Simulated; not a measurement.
# Dielectric response of BeS (110) films, part 3 of 5

Wanted: ε of zincblende BeS (110) by finite fields on slabs, and the band edges against the vacuum where run.

Plane-wave DFT, PBEsol, built-in PAW (set soft_1); PAW set soft_1 (the session's first sound run).

So far, gap on the k-mesh (eV): step 2 (relaxation, 10 atoms, units 5) 2.56; step 4 (applied field, field 0.1 V/Å) 2.55; step 5 (applied field, field -0.1 V/Å) 2.55; step 7 (field 0.05 V/Å, other threshold, other force threshold) 2.56; step 8 (field -0.05 V/Å, other threshold, other force threshold) 2.56.

## 10. Relaxation, 16 atoms, units 8

This step: plane-wave DFT, PBEsol, built-in PAW (set soft_1); PAW set soft_1.

System of this step: BeS (110), 8 units. The cell holds 16 atoms: 8 Be and 8 S. Cell: a = 3.444 Å, b = 4.870 Å, c = 30.053 Å, α = 90.0°, β = 90.0°, γ = 90.0°. It derives from BeS (zincblende BeS). Vacuum lies along c.

The next thickness, treated alike, so that differences show the interior and the faces cancel.

Input file input.yaml:

```yaml
crystal:
  lattice:
    - [3.44361002, 0.0, 0.0]
    - [0.0, 4.87, 0.0]
    - [0.0, 0.0, 30.0526350853]
  atoms:
    - { symbol: Be, position: [0.5, 0.5, 0.299474571] }
    - { symbol: S, position: [0.0, 0.75, 0.299474571] }
    - { symbol: Be, position: [0.0, 0.0, 0.3567675507] }
    - { symbol: S, position: [0.5, 0.25, 0.3567675507] }
    - { symbol: Be, position: [0.5, 0.5, 0.4140605304] }
    - { symbol: S, position: [0.0, 0.75, 0.4140605304] }
    - { symbol: Be, position: [0.0, 0.0, 0.4713535101] }
    - { symbol: S, position: [0.5, 0.25, 0.4713535101] }
    - { symbol: Be, position: [0.5, 0.5, 0.5286464899] }
    - { symbol: S, position: [0.0, 0.75, 0.5286464899] }
    - { symbol: Be, position: [0.0, 0.0, 0.5859394696] }
    - { symbol: S, position: [0.5, 0.25, 0.5859394696] }
    - { symbol: Be, position: [0.5, 0.5, 0.6432324493] }
    - { symbol: S, position: [0.0, 0.75, 0.6432324493] }
    - { symbol: Be, position: [0.0, 0.0, 0.700525429] }
    - { symbol: S, position: [0.5, 0.25, 0.700525429] }
kpoints:
  mp_grid: { grid: [8, 6, 1] }
hamiltonian:
  xc: pbesol
  pseudopotentials: { kind: paw, paw: { folder: soft_1 }, xc_functional: pbe }
scf:
  occupations: { method: fixed }
  convergence: { dr2_threshold: 1.0e-09 }
efield:
  axis: 3
  dipole_correction: true
  ramp_position: 0.97
  ramp_width: 0.06
relax:
  f_tol: 0.003
  max_steps: 100
output:
  write_potential: true
  write_density: true
  volumetric_format: npy
```

On the command line:

```sh
dft run input.yaml --threads 4 --pin off --max-ram 8192MiB --backend cpu --events-out ev --progress --plain --runs-dir out
```

Numbers of over 12 decimals in the logs are rounded to 6 here.

Log:

```text
[...]
Crystal: 16 atoms, lattice volume = 503.994 Å³
Basis set: ecut = 420 eV, 9775 PW (Γ), exchange–correlation on 48×72×432 points (8 copies of the dense FFT grid, shifted against one another)
Bands: 48, of which v1, the nominal top of the filled ones, is band 32 counted from 1 (31 counted from 0)
Symmetry: 2 space group operations
[...]
- { symbol: Be, position: [-1.2869607890741438e-18, -0.00880033, 0.584611] }
    - { symbol: S, position: [0.5, 0.241733, 0.585480] }
    - { symbol: Be, position: [0.5, 0.489144, 0.643908] }
    - { symbol: S, position: [-1.355751947672133e-18, 0.738137, 0.641833] }
    - { symbol: Be, position: [-1.46188802906623e-17, 0.058087, 0.685437] }
    - { symbol: S, position: [0.5, 0.250699, 0.701618] }
[key lines of the parts left out:]
SCF converged after 6 iterations
Free energy (F): -7817.946640 eV
Fermi energy:    -1.203030 eV
Dipole field:    D = -0.000000 V/Å  (p = -0.000001 e·Å, saw-weighted, corrected)
Work function:   Φ+ = 6.5051 eV   Φ− = 6.5051 eV
```

It took 54 s on 4 threads of Arm Neoverse V2, shared host; peak memory 1 GiB; 3.5 min of CPU time.

Step by step:

```
step  energy less that of the first step (eV)  largest force component (eV/Å)
   1                                   0.0000                          1.6883
   2                                  -0.7819                          0.8980
   3                                  -1.0952                          0.3061
   4                                  -1.1440                          0.0442
   5                                  -1.1459                          0.0145
   6                                  -1.1459                          0.0017
```

Forces are held to the 2 operations that the run works with; a distortion that breaks them can't arise in this run.

The atoms that moved most (Å):

```
atom     dx      dy      dz  length
 Be1  0.000   0.283   0.453   0.534
Be15  0.000   0.283  -0.453   0.534
 S14  0.000  -0.058  -0.042   0.071
  S4  0.000  -0.058   0.042   0.071
Be11  0.000  -0.043  -0.040   0.059
 Be5  0.000  -0.043   0.040   0.059
Be13  0.000  -0.053   0.020   0.057
 Be3  0.000  -0.053  -0.020   0.057
```

The relaxation took 6 steps and lowered the energy by 1.1 eV; the largest force on the free atoms ends at 0.0017 eV/Å.

The gap is 2.72 eV, with the valence edge 6.51 eV and the conduction edge 3.78 eV under the upper vacuum level.

## 11. Single point on the relaxed film, 16 atoms, units 8

The next thickness, treated alike, so that differences show the interior and the faces cancel.

Input file input.yaml:

```yaml
crystal:
  lattice:
    - [3.44361002, 0.0, 0.0]
    - [0.0, 4.87, 0.0]
    - [0.0, 0.0, 30.0526350853]
  atoms:
    - { symbol: Be, position: [0.5, 0.5580874498, 0.3145626955] }
    - { symbol: S, position: [0.0, 0.7506992853, 0.2983818205] }
    - { symbol: Be, position: [0.0, -0.010855906, 0.3560916766] }
    - { symbol: S, position: [0.5, 0.2381374194, 0.3581668227] }
    - { symbol: Be, position: [0.5, 0.4911996936, 0.4153887987] }
    - { symbol: S, position: [0.0, 0.741733372, 0.4145200501] }
    - { symbol: Be, position: [0.0, -0.0089915674, 0.4714036999] }
    - { symbol: S, position: [0.5, 0.2399903896, 0.4718088378] }
    - { symbol: Be, position: [0.5, 0.4910084227, 0.5285962985] }
    - { symbol: S, position: [0.0, 0.73999038, 0.5281911632] }
    - { symbol: Be, position: [0.0, -0.0088003336, 0.5846111992] }
    - { symbol: S, position: [0.5, 0.2417333429, 0.5854799518] }
    - { symbol: Be, position: [0.5, 0.4891440398, 0.6439083214] }
    - { symbol: S, position: [0.0, 0.7381373712, 0.6418331797] }
    - { symbol: Be, position: [0.0, 0.0580874065, 0.6854373036] }
    - { symbol: S, position: [0.5, 0.2506992342, 0.7016181808] }
kpoints:
  mp_grid: { grid: [8, 6, 1] }
hamiltonian:
  xc: pbesol
  pseudopotentials: { kind: paw, paw: { folder: soft_1 }, xc_functional: pbe }
scf:
  occupations: { method: fixed }
  convergence: { dr2_threshold: 1.0e-09 }
efield:
  axis: 3
  dipole_correction: true
  ramp_position: 0.97
  ramp_width: 0.06
output:
  eigenvalues: true
  write_potential: true
  write_density: true
  volumetric_format: npy
  elf: true
```

Log:

```text
[...]
Crystal: 16 atoms, lattice volume = 503.994 Å³
Basis set: ecut = 420 eV, 9775 PW (Γ)
Bands: 48, of which v1, the nominal top of the filled ones, is band 32 counted from 1 (31 counted from 0)
Symmetry: 2 space group operations
k-points: 20 of 48 (time reversal used)
[...]
k-point 1: bands = [... 28 lower, -1.5381, -1.5180, -1.4726, -1.3145, 2.2317, 2.8074, 3.5256, 3.7334, ... 12 higher]
  k-point 2: bands = [... 28 lower, -2.0108, -2.0022, -1.5677, -1.5612, 2.7344, 3.1939, 3.7193, 3.7841, ... 12 higher]
  k-point 19: bands = [... 28 lower, -2.2557, -2.2557, -1.7331, -1.7331, 3.0457, 3.0457, 4.5536, 4.5536, ... 12 higher]
[key lines of the parts left out:]
SCF converged after 10 iterations
Free energy (F): -7817.946876 eV
Fermi energy:    -1.203007 eV
Dipole field:    D = -0.000006 V/Å  (p = -0.000015 e·Å, saw-weighted, corrected)
Work function:   Φ+ = 6.5052 eV   Φ− = 6.5050 eV
```

Elapsed: 16 s, on 4 threads; peak memory 1.1 GiB.

The gap is 2.72 eV, with the valence edge 6.51 eV and the conduction edge 3.78 eV under the upper vacuum level.

## 12. Single point, 16 atoms, units 8, field 0.1 V/Å

Changes to input.yaml since step 11:

```diff
@@ -29,3 +29,3 @@
   occupations: { method: fixed }
-  convergence: { dr2_threshold: 1.0e-09 }
+  convergence: { dr2_threshold: 1.0e-10 }
 efield:
@@ -33,6 +33,6 @@
   dipole_correction: true
-  ramp_position: 0.97
-  ramp_width: 0.06
+  ramp_position: 0.9595
+  ramp_width: 0.081
+  amplitude: 0.1
 output:
-  eigenvalues: true
   write_potential: true
@@ -40,2 +40 @@
   volumetric_format: npy
-  elf: true
```

Log:

```text
[...]
Crystal: 16 atoms, lattice volume = 503.994 Å³
Basis set: ecut = 420 eV, 9775 PW (Γ)
Bands: 48, of which v1, the nominal top of the filled ones, is band 32 counted from 1 (31 counted from 0)
Symmetry: 2 space group operations
k-points: 20 of 48 (time reversal used)
[...]
k-point 0: bands = [... 28 lower, -1.4012, -1.3429, -1.2531, -1.1859, 2.0284, 2.6414, 3.4028, 3.5567, ... 12 higher]
  k-point 1: bands = [... 28 lower, -1.5513, -1.5262, -1.4442, -1.2961, 2.2250, 2.8101, 3.5153, 3.6554, ... 12 higher]
  k-point 2: bands = [... 28 lower, -1.9974, -1.9567, -1.6420, -1.4829, 2.7250, 3.1966, 3.6758, 3.8107, ... 12 higher]
  k-point 19: bands = [... 28 lower, -2.3042, -2.1977, -1.8241, -1.6403, 2.9394, 3.1508, 4.5213, 4.5675, ... 12 higher]
[key lines of the parts left out:]
SCF converged after 13 iterations
Free energy (F): -7817.952310 eV
Fermi energy:    -1.185882 eV
Dipole field:    D = 0.039027 V/Å  (p = 0.108700 e·Å, saw-weighted, corrected)
```

It took 17 s on 4 threads; peak memory 1.1 GiB; 67 s of CPU time.

The dipole is 0.109 e·Å, and the gap on the mesh 2.628 eV.

## 13. Single point, 16 atoms, units 8, field -0.1 V/Å

Changes to input.yaml since step 12:

```diff
@@ -35,3 +35,3 @@
   ramp_width: 0.081
-  amplitude: 0.1
+  amplitude: -0.1
 output:
```

Log:

```text
[...]
Crystal: 16 atoms, lattice volume = 503.994 Å³
Basis set: ecut = 420 eV, 9775 PW (Γ)
Bands: 48, of which v1, the nominal top of the filled ones, is band 32 counted from 1 (31 counted from 0)
Symmetry: 2 space group operations
k-points: 20 of 48 (time reversal used)
[...]
k-point 0: bands = [... 28 lower, -1.4012, -1.3429, -1.2531, -1.1859, 2.0284, 2.6414, 3.4028, 3.5567, ... 12 higher]
  k-point 1: bands = [... 28 lower, -1.5513, -1.5262, -1.4442, -1.2961, 2.2250, 2.8101, 3.5153, 3.6554, ... 12 higher]
  k-point 2: bands = [... 28 lower, -1.9974, -1.9567, -1.6420, -1.4829, 2.7250, 3.1966, 3.6758, 3.8107, ... 12 higher]
  k-point 19: bands = [... 28 lower, -2.3042, -2.1977, -1.8241, -1.6403, 2.9394, 3.1508, 4.5213, 4.5675, ... 12 higher]
[key lines of the parts left out:]
SCF converged after 13 iterations
Free energy (F): -7817.952310 eV
Fermi energy:    -1.185882 eV
Dipole field:    D = -0.039027 V/Å  (p = -0.108700 e·Å, saw-weighted, corrected)
```

Wall time 17 s (4 threads); peak memory 1.1 GiB.

The dipole is -0.109 e·Å, and the gap on the mesh 2.628 eV.

## 14. Response with the atoms held, 16 atoms, units 8

This step: plane-wave DFT, PBEsol, built-in PAW (set soft_1); response to a field along the normal, atoms held; PAW set soft_1.

Local field over the applied field, running mean. From the potentials at -0.1 and 0.1 V/Å; running mean over 1.722 Å, taken twice. The local field over applied field by z:

```
z (Å)  local field over applied field
    6                           0.977
    8                           0.564
   10                           0.169
   12                           0.183
   14                           0.185
   16                           0.185
   18                           0.183
   20                           0.169
   22                           0.546
   24                           0.974
```

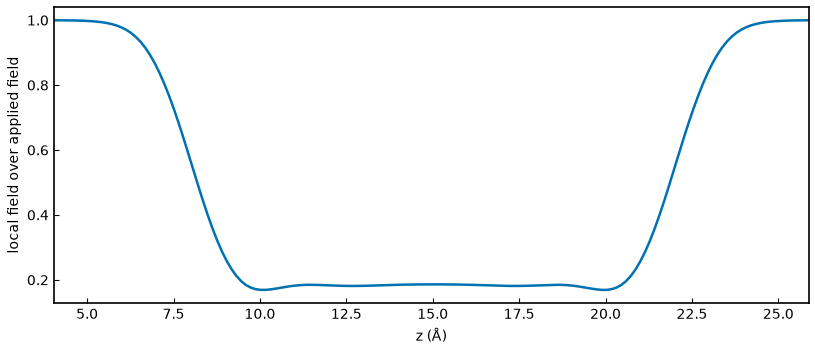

Local field over applied field against z.

The induced dipole is that of a conductor 11.73 Å thick.

## 15. Relaxation, 24 atoms, units 12

This step: plane-wave DFT, PBEsol, built-in PAW (set soft_1); PAW set soft_1.

System of this step: BeS (110), 12 units. The cell holds 24 atoms: 12 Be and 12 S. Cell: a = 3.444 Å, b = 4.870 Å, c = 36.940 Å, α = 90.0°, β = 90.0°, γ = 90.0°. It derives from BeS (zincblende BeS). Vacuum lies along c.

The next thickness, treated alike, so that differences show the interior and the faces cancel.

Input file input.yaml:

```yaml
crystal:
  lattice:
    - [3.44361002, 0.0, 0.0]
    - [0.0, 4.87, 0.0]
    - [0.0, 0.0, 36.9398551341]
  atoms:
    - { symbol: Be, position: [0.5, 0.5, 0.2436392879] }
    - { symbol: S, position: [0.0, 0.75, 0.2436392879] }
    - { symbol: Be, position: [0.0, 0.0, 0.2902503265] }
    - { symbol: S, position: [0.5, 0.25, 0.2902503265] }
    - { symbol: Be, position: [0.5, 0.5, 0.336861365] }
    - { symbol: S, position: [0.0, 0.75, 0.336861365] }
    - { symbol: Be, position: [0.0, 0.0, 0.3834724036] }
    - { symbol: S, position: [0.5, 0.25, 0.3834724036] }
    - { symbol: Be, position: [0.5, 0.5, 0.4300834422] }
    - { symbol: S, position: [0.0, 0.75, 0.4300834422] }
    - { symbol: Be, position: [0.0, 0.0, 0.4766944807] }
    - { symbol: S, position: [0.5, 0.25, 0.4766944807] }
    - { symbol: Be, position: [0.5, 0.5, 0.5233055193] }
    - { symbol: S, position: [0.0, 0.75, 0.5233055193] }
    - { symbol: Be, position: [0.0, 0.0, 0.5699165578] }
    - { symbol: S, position: [0.5, 0.25, 0.5699165578] }
    - { symbol: Be, position: [0.5, 0.5, 0.6165275964] }
    - { symbol: S, position: [0.0, 0.75, 0.6165275964] }
    - { symbol: Be, position: [0.0, 0.0, 0.663138635] }
    - { symbol: S, position: [0.5, 0.25, 0.663138635] }
    - { symbol: Be, position: [0.5, 0.5, 0.7097496735] }
    - { symbol: S, position: [0.0, 0.75, 0.7097496735] }
    - { symbol: Be, position: [0.0, 0.0, 0.7563607121] }
    - { symbol: S, position: [0.5, 0.25, 0.7563607121] }
kpoints:
  mp_grid: { grid: [8, 6, 1] }
hamiltonian:
  xc: pbesol
  pseudopotentials: { kind: paw, paw: { folder: soft_1 }, xc_functional: pbe }
scf:
  occupations: { method: fixed }
  convergence: { dr2_threshold: 1.0e-09 }
efield:
  axis: 3
  dipole_correction: true
  ramp_position: 0.97
  ramp_width: 0.06
relax:
  f_tol: 0.003
  max_steps: 100
output:
  write_potential: true
  write_density: true
  volumetric_format: npy
```

Log:

```text
[...]
Crystal: 24 atoms, lattice volume = 619.495 Å³
Basis set: ecut = 420 eV, 12037 PW (Γ), exchange–correlation on 48×72×500 points (8 copies of the dense FFT grid, shifted against one another)
Bands: 72, of which v1, the nominal top of the filled ones, is band 48 counted from 1 (47 counted from 0)
Symmetry: 2 space group operations
[...]
- { symbol: Be, position: [-3.2435193002783386e-18, -0.00572343, 0.661170] }
    - { symbol: S, position: [0.500000, 0.244839, 0.661838] }
    - { symbol: Be, position: [0.500000, 0.492289, 0.709382] }
    - { symbol: S, position: [-3.801149620269644e-18, 0.741265, 0.707710] }
    - { symbol: Be, position: [-6.08232914536383e-18, 0.061227, 0.743182] }
    - { symbol: S, position: [0.500000, 0.253877, 0.756336] }
[key lines of the parts left out:]
SCF converged after 5 iterations
Free energy (F): -11727.717597 eV
Fermi energy:    -0.010766 eV
Dipole field:    D = 0.000000 V/Å  (p = 0.000000 e·Å, saw-weighted, corrected)
Work function:   Φ+ = 6.4865 eV   Φ− = 6.4865 eV
```

Wall time 2.1 min (4 threads); peak memory 1.5 GiB.

Relaxation path:

```
step  energy less that of the first step (eV)  largest force component (eV/Å)
   1                                   0.0000                          1.6879
   2                                  -0.7876                          0.8890
   3                                  -1.0961                          0.2999
   4                                  -1.1516                          0.0324
   5                                  -1.1526                          0.0307
   6                                  -1.1530                          0.0034
   7                                  -1.1530                          0.0004
```

Forces are held to the 2 operations that the run works with; a distortion that breaks them can't arise in this run.

The atoms that moved most (Å):

```
atom     dx      dy      dz  length
Be23  0.000   0.298  -0.487   0.571
 Be1  0.000   0.298   0.487   0.571
  S4  0.000  -0.043   0.075   0.087
 S22  0.000  -0.043  -0.075   0.087
 Be5  0.000  -0.028   0.073   0.078
Be19  0.000  -0.028  -0.073   0.078
  S8  0.000  -0.034   0.046   0.057
 S18  0.000  -0.034  -0.046   0.057
```

Running mean over 1.722 Å of the planar mean; the ramp of the sawtooth is left out. Table of electron's electrostatic potential energy less the highest filled level by z:

```
z (Å)  electron's electrostatic potential energy less the highest filled level (eV)
    4                                                                          6.49
    6                                                                          6.48
    8                                                                          3.74
   10                                                                         -3.44
   12                                                                         -2.78
   14                                                                         -2.82
   16                                                                         -2.82
   18                                                                         -2.85
   20                                                                         -2.87
   22                                                                         -2.88
   24                                                                         -2.83
   26                                                                         -3.08
   28                                                                         -1.33
   30                                                                          6.35
   32                                                                          6.49
```

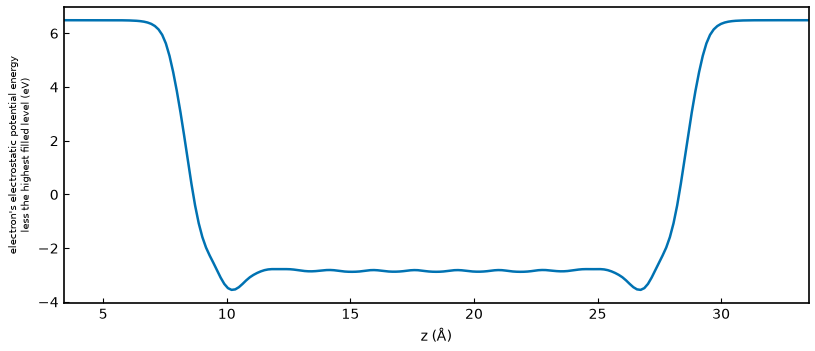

Electron's electrostatic potential energy less the highest filled level against z.

The relaxation took 7 steps and lowered the energy by 1.2 eV; the largest force on the free atoms ends at 4.1e-4 eV/Å.

The gap is 2.69 eV, with the valence edge 6.49 eV and the conduction edge 3.80 eV under the upper vacuum level.

## 16. Side by side

Times are for 4 threads of Arm Neoverse V2, shared host. The runs compared:

```
no.  units  gap by band count (eV)  ionisation energy, upper face (eV)  electron affinity, upper face (eV)     time  memory (GiB)
  1      5                   2.558                               6.549                               3.991     27 s          0.75
  2      8                   2.722                               6.505                               3.783     54 s           1.0
  3     12                   2.690                               6.487                               3.796  2.1 min           1.5
```

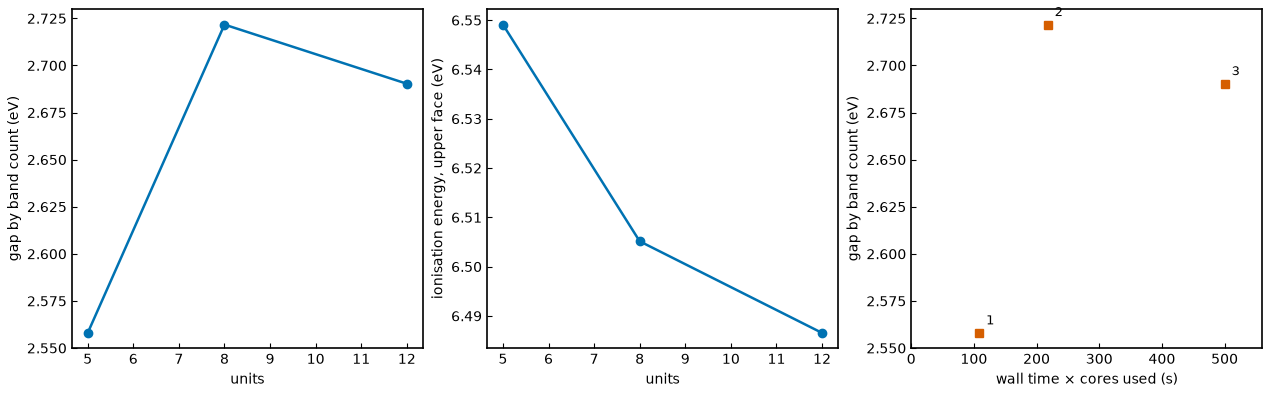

The series as plots; the last panel sets the first result against cost, with the runs numbered as in the table.

The valence density, planar mean (5) oscillates, so the rows of the table below give means over windows of 1 Å about each position, cut where the curve ends. Its maxima inside the range that stand out by 2 % of the span (Å: e/Å³): 9.3: 0.291, 10.4: 0.301, 12.7: 0.290, 14.5: 0.301, 15.6: 0.291. Its minima: 9.8: 0.256, 11.6: 0.253, 13.3: 0.253, 15.1: 0.256.

The runs together. Valence density, planar mean against z; means over each step:

```
z (Å)  5 (e/Å³)  8 (e/Å³)  12 (e/Å³)
    5    1.2e-5    1.1e-5     1.0e-5
    6    2.5e-4    2.4e-4     2.1e-4
    7   0.00580   0.00549    0.00495
    8    0.0962    0.0920     0.0857
    9     0.268     0.265      0.263
   10     0.277     0.275      0.275
   11     0.286     0.288      0.289
   12     0.276     0.278      0.277
   13     0.273     0.274      0.276
   14     0.290     0.286      0.285
   15     0.274     0.274      0.273
   16     0.259     0.287      0.288
   17    0.0752     0.273      0.274
   18   0.00409     0.279      0.280
   19    1.8e-4     0.285      0.282
   20    8.3e-6     0.276      0.273
   21    4.1e-7     0.269      0.289
   22         0     0.102      0.274
   23         0   0.00637      0.283
   24         0    2.8e-4      0.277
```

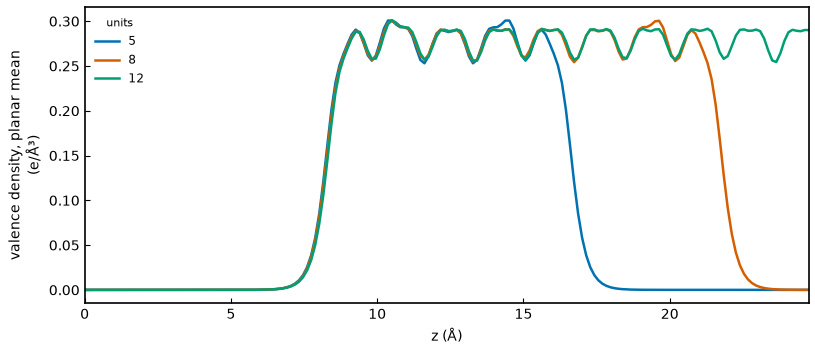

Valence density, planar mean, plotted against z.

(Continued in part 4 of 5.)

[Logs are printed without paths, hosts, clocks, repeated set-up lines and the standing remarks that a program may print on its own settings, such as how far it seeks lower states.]

[Hosts, paths, dates, database ids (printed as entryN), source tags and the programs' standing remarks are cut or masked in the printed files.]

[Maps of the electrostatic potential energy from the program leave out the sawtooth potential of an applied field or a dipole correction, so their vacuum need not be flat; planar profiles and work functions include it.]
